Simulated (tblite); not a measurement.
Polarizability calculation of CH₇AsGeO

CH₇AsGeO, computed with IPEA1-xTB, R-SCC, ALPB solvent woctanol (tblite 0.8.0).

The geometry comes from this level: GFN2-xTB.

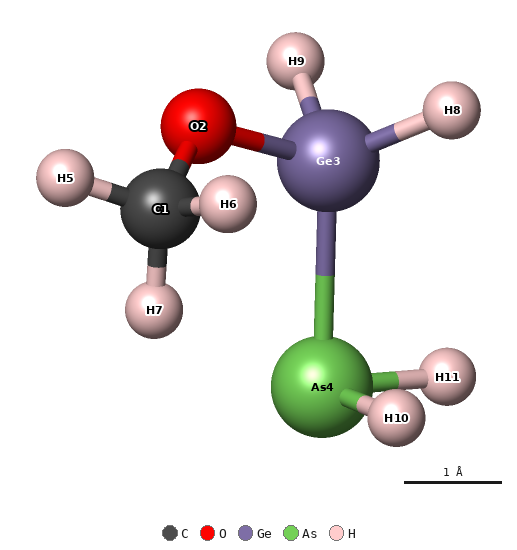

The input geometry (ball-and-stick view, seen at a tilt; atoms are numbered from 1 in the order of the input). Sticks mark near contacts.

**Input file (xtb_job.py)**
```python
"""IPEA1-xTB finite-field polarizability"""
import json
import numpy as np
from tblite.interface import Calculator
from tblite.library import ffi
from tblite.interface import symbols_to_numbers

geometry = """
C     -0.798530     1.559580    -0.442110
O      0.553970     1.244100    -0.245030
Ge     1.119330    -0.331120     0.361300
As    -0.216770    -2.051090    -0.648170
H     -0.844670     2.460490    -1.057130
H     -1.307700     1.753570     0.506420
H     -1.333060     0.751830    -0.963490
H      1.094650    -0.242400     1.895610
H      2.575620    -0.179300    -0.022460
H     -1.274370    -1.867320     0.409590
H      0.431520    -3.098350     0.205480
"""
lines = [l.split() for l in geometry.strip().splitlines()]
symbols = [l[0] for l in lines]
numbers = np.array(symbols_to_numbers(symbols))
positions = np.array([l[1:4] for l in lines], float) / 0.5291772

def dipole(field):
    calculator = Calculator("IPEA1-xTB", numbers, positions, charge=0, uhf=0)
    calculator.set("verbosity", 0)
    calculator.set("accuracy", 0.01)
    calculator.set("mixer-damping", 0.6)
    calculator.set("max-iter", 80)
    calculator.add("alpb-solvation", "woctanol")
    calculator.add("electric-field", ffi.new("double[3]", list(field)))
    return calculator.singlepoint()

F = 0.0005  # field step, atomic units
wfn = dipole([0.0, 0.0, 0.0])
alpha = np.array([(dipole(F * v).get('dipole') - dipole(-F * v).get('dipole')) / (2 * F) for v in np.eye(3)])
print(f"E = {wfn.get('energy'):.8f} Eh")
print("polarizability tensor (bohr^3)")
for row in alpha:
    print("".join(f"{v:12.4f}" for v in row))
w = np.linalg.eigvalsh((alpha + alpha.T) / 2)
print("principal values", np.round(w, 3), " isotropic %.3f" % w.mean())
out = {k: np.asarray(wfn.get(k)).tolist() for k in ("energy", "gradient", "charges", "dipole", "orbital-energies", "orbital-occupations")}
out.update(symbols=symbols, positions=(positions * 0.529177210903).tolist(), alpha=alpha.tolist())
json.dump(out, open("results.json", "w"))
```

Launched with:
```bash
python xtb_job.py
```

**Log**
```
E = -16.22051013 Eh
polarizability tensor (bohr^3)
     98.1218      6.0820      6.8458
      6.0820    110.4136      3.0192
      6.8457      3.0195     85.9137
principal values [ 82.843  97.599 114.007]  isotropic 98.150
```

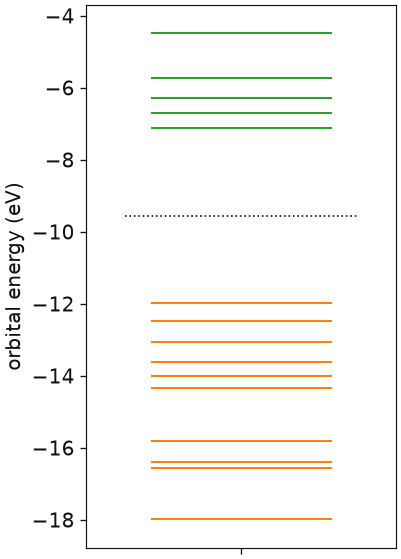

Orbital energies near the frontier; the dotted line parts filled from empty levels, and levels within 0.02 eV of each other stand side by side. Highest filled −11.97 eV, lowest empty −7.13 eV, 4.84 eV apart.

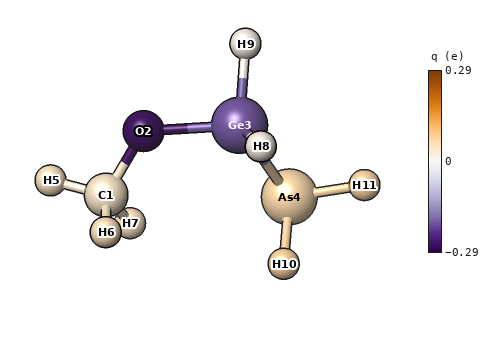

Mulliken charges, as the colour of each atom (ball-and-stick view, seen at a tilt; atoms are numbered from 1 in the order of the input). By element: C +0.04, O −0.28, Ge −0.20, As +0.08 and H +0.02 to +0.08 e.

**Results in brief**

```tsv
quantity	value
outcome	converged
total energy	−16.220510 hartree
basis functions	42
largest force	1.591 eV/Å
HOMO	−11.97 eV
LUMO	−7.13 eV
dipole moment	3.72 D
hardware	1 thread of Intel Xeon (Granite Rapids), 64 GiB of memory available, shared host
peak memory	0.11 GiB
```

**Remarks**

Settings chosen away from the usual ones: damping; field; max_iter; solvent; solvent_model.

Time and hardware: the tblite run behind this (11 atoms in its input) took 0.14 s (wall time) on one thread of Intel Xeon 6975P-C (Granite Rapids). The machine was shared with other jobs.
